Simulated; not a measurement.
# VSe₂: phonon dispersion

A single layer of VSe₂ with a hexagonal cell, 3.2 Å from its lowest to its highest nuclei, with a = 3.263 Å in the plane. Frequencies computed with PBEsol by density-functional perturbation theory on 4 × 4 × 1 wavevectors (a plane-wave cutoff of 420 eV and 20 × 20 × 1 k-points). Acoustic and optical branches have colours of their own. The density of states beside it is slightly smoothed.

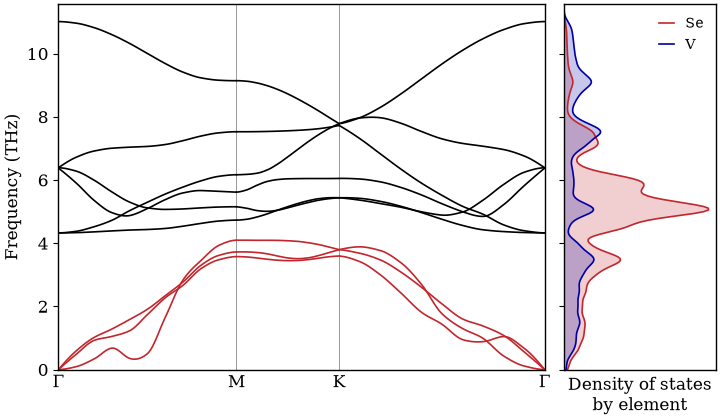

## Read from the plot

1. How many atoms does the primitive cell hold, judging by the number of branches?
2. What is the highest frequency on the path, in THz and in meV?

## Answers

1. Three: there are 9 branches, three for each atom.
2. 11.01 THz, which is 45.6 meV.

The run is spin-polarised and ferromagnetic; other magnetic orders weren't compared here.

Measured cost: 16 min on 8 threads of Arm Neoverse V2, shared host (DFPT phonons, PBEsol, spin-polarised, VSe2, 3 atoms, k-mesh 20×20×1, cutoff 420 eV, q-mesh 4×4×1).
